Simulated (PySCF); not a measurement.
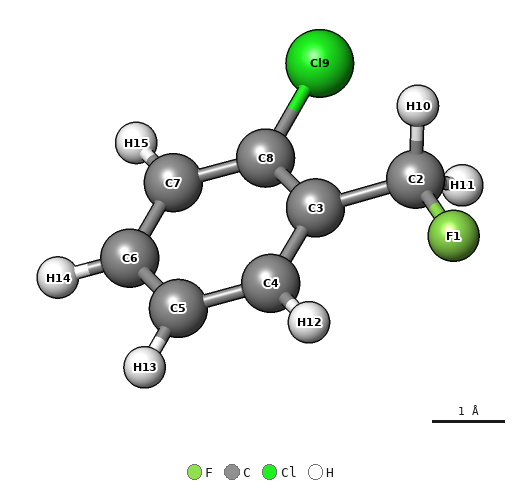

*The structure as given in the input (ball-and-stick view, seen at a tilt; atoms are numbered from 1 in the order of the input).*

**Spin–spin coupling calculation, with input and output: C₇H₆ClF**

The run: spin–spin coupling calculation of C₇H₆ClF, SMILES FCc1ccccc1Cl. Method and program: HSE06/pcseg-1 indirect spin-spin coupling, non-relativistic, IEF-PCM chloroform (PySCF 2.14.0).

The geometry comes from this level: GFN2-xTB. It belongs to a series of runs on one base structure; here: solvent chloroform; HSE06/pcseg-1; guess atom. Figures and captions count atoms from 1; the log counts them from 0 in places.

Input file
```
{"job": {"kind": "j", "xc": "HSE06", "basis": "pcseg-1", "solvent": "chloroform", "scf": {"guess": "atom"}}, "charge": 0, "multiplicity": 1}
F      2.694536    -1.306242    -0.115570
C      2.183426    -0.041118    -0.005027
C      0.681142    -0.043084    -0.005007
C     -0.047229    -1.219822    -0.106729
C     -1.431163    -1.195879    -0.104814
C     -2.105073     0.008112    -0.001040
C     -1.395516     1.192648     0.101099
C     -0.012302     1.159282     0.099210
Cl     0.871619     2.644075     0.228710
H      2.574105     0.380880     0.929024
H      2.573246     0.536163    -0.852320
H      0.483435    -2.156076    -0.187650
H     -1.982147    -2.120076    -0.184959
H     -3.184085     0.031314     0.000539
H     -1.908407     2.137813     0.182623
```

The first line tells a small driver script what to run in PySCF; the rest is the geometry in Å.

Launch command:
```bash
OMP_NUM_THREADS=1 python <driver script> task.json out
```

The program's output
```
final grid: 134040 points
cycle   1  E = -829.4321129475  dE =  2.858e+00  |g| = 1.108e+00  |ddm| = 5.083e+00
cycle   2  E = -829.2987628700  dE =  1.334e-01  |g| = 1.323e+00  |ddm| = 3.085e+00
cycle   3  E = -829.7843987087  dE = -4.856e-01  |g| = 1.034e-01  |ddm| = 1.908e+00
cycle   4  E = -829.7863704058  dE = -1.972e-03  |g| = 5.720e-02  |ddm| = 2.141e-01
cycle   5  E = -829.7871278560  dE = -7.575e-04  |g| = 2.453e-02  |ddm| = 9.818e-02
cycle   6  E = -829.7872865670  dE = -1.587e-04  |g| = 6.030e-03  |ddm| = 3.791e-02
cycle   7  E = -829.7872961969  dE = -9.630e-06  |g| = 6.705e-04  |ddm| = 6.941e-03
cycle   8  E = -829.7872962918  dE = -9.494e-08  |g| = 3.467e-04  |ddm| = 1.386e-03
cycle   9  E = -829.7872963196  dE = -2.780e-08  |g| = 1.309e-04  |ddm| = 4.968e-04
cycle  10  E = -829.7872963246  dE = -4.970e-09  |g| = 1.886e-05  |ddm| = 1.774e-04
cycle  11  E = -829.7872963247  dE = -7.094e-11  |g| = 1.075e-05  |ddm| = 3.060e-05
converged SCF energy = -829.7872963247

Indirect spin-spin couplings (Hz)
  i      j    bonds     total        FC       PSO       DSO        SD
  0 F    1 C    1   -165.567  -213.496    27.928     0.876    19.126
  0 F    2 C    2     21.118    22.570    -2.256     0.126     0.678
  0 F    3 C    3     11.850    13.759    -2.092     0.175     0.009
  0 F    4 C    4      2.351     2.394     0.029    -0.160     0.088
  0 F    5 C    5      0.453     0.607     0.085    -0.196    -0.043
  0 F    6 C    4      1.791     0.787     0.853    -0.232     0.383
  0 F    7 C    3      4.840     6.067    -1.216    -0.204     0.193
  0 F    9 H    2     50.146    45.358     8.989    -0.859    -3.341
  0 F   10 H    2     50.160    45.369     8.992    -0.859    -3.342
  0 F   11 H    4      1.322     1.560    -1.799     1.587    -0.026
  0 F   14 H    5      0.907     1.193     0.776    -1.093     0.031
  1 C    9 H    1    164.325   163.608    -0.446     1.163         -
  1 C   10 H    1    164.281   163.563    -0.446     1.164         -
  1 C   11 H    3      3.352     3.317    -0.029     0.064         -
  1 C   13 H    5      0.332     0.432     0.186    -0.286         -
  1 C   14 H    4      1.134     1.215     0.199    -0.280         -
  2 C    9 H    2     -3.906    -3.944    -0.105     0.143         -
  2 C   10 H    2     -3.910    -3.949    -0.105     0.144         -
  2 C   11 H    2     -2.196    -0.975    -1.128    -0.093         -
  2 C   12 H    3      6.994     7.225     0.178    -0.409         -
  2 C   13 H    4     -2.573    -2.421     0.209    -0.362         -
  2 C   14 H    3      4.510     4.718     0.199    -0.407         -
  3 C    9 H    3      3.388     3.502     0.129    -0.244         -
  3 C   10 H    3      3.388     3.502     0.129    -0.244         -
  3 C   11 H    1    161.933   161.110    -0.242     1.065         -
  3 C   12 H    2     -0.522     0.749    -0.985    -0.285         -
  3 C   13 H    3      7.180     7.448     0.208    -0.476         -
  3 C   14 H    4     -2.141    -2.011     0.272    -0.402         -
  4 C    9 H    4     -2.016    -1.907     0.152    -0.261         -
  4 C   10 H    4     -2.015    -1.906     0.152    -0.261         -
  4 C   11 H    2     -2.029    -0.790    -0.966    -0.273         -
  4 C   12 H    1    160.297   159.532    -0.140     0.905         -
  4 C   13 H    2     -1.709    -0.417    -0.958    -0.334         -
  4 C   14 H    3      6.840     7.100     0.217    -0.478         -
  5 C    9 H    5      2.467     2.567     0.126    -0.225         -
  5 C   10 H    5      2.467     2.566     0.126    -0.225         -
  5 C   11 H    3      7.385     7.641     0.210    -0.465         -
  5 C   12 H    2     -1.150     0.135    -0.955    -0.331         -
  5 C   13 H    1    161.276   160.510    -0.135     0.901         -
  5 C   14 H    2     -2.560    -1.338    -0.925    -0.297         -
  6 C    9 H    4     -2.170    -2.080     0.123    -0.213         -
  6 C   10 H    4     -2.168    -2.078     0.123    -0.213         -
  6 C   11 H    4     -2.347    -2.209     0.257    -0.395         -
  6 C   12 H    3      6.935     7.194     0.220    -0.478         -
  6 C   13 H    2     -0.751     0.493    -0.957    -0.287         -
  6 C   14 H    1    163.576   162.687    -0.137     1.026         -
  7 C    9 H    3      3.581     3.599    -0.180     0.162         -
  7 C   10 H    3      3.583     3.601    -0.180     0.163         -
  7 C   11 H    3      8.502     8.645     0.232    -0.375         -
  7 C   12 H    4     -2.921    -2.886     0.311    -0.346         -
  7 C   13 H    3      9.824     9.977     0.243    -0.397         -
  7 C   14 H    2     -5.494    -4.481    -0.908    -0.105         -
  9 H   10 H    2    -12.544   -12.441     1.538    -1.641         -
  9 H   11 H    4     -1.666    -1.336     0.792    -1.121         -
  9 H   12 H    5      0.299     0.692     0.769    -1.162         -
  9 H   13 H    6     -1.513    -1.114     0.696    -1.095         -
 10 H   11 H    4     -1.666    -1.336     0.793    -1.123         -
 10 H   12 H    5      0.298     0.691     0.769    -1.162         -
 10 H   13 H    6     -1.512    -1.113     0.696    -1.095         -
 11 H   12 H    3      6.237     6.352     0.088    -0.203         -
 11 H   13 H    4      0.203     0.840     1.126    -1.764         -
 12 H   13 H    3      5.838     6.043     0.214    -0.418         -
 12 H   14 H    4     -0.239     0.396     1.165    -1.800         -
 13 H   14 H    3      6.605     6.701     0.186    -0.283         -
```

Key numbers

- outcome: converged
- total energy: −829.787296 hartree
- HOMO: −6.90 eV
- LUMO: −0.98 eV
- dipole moment: 1.64 D
- hardware: 1 CPU thread, shared host
- wall time: 35 s
- peak memory: 1 GiB

Notes

Settings chosen away from the usual ones: solvent chloroform; HSE06/pcseg-1; guess atom.

Hardware: one thread of Intel Xeon Platinum 8488C. The machine was shared with other jobs.
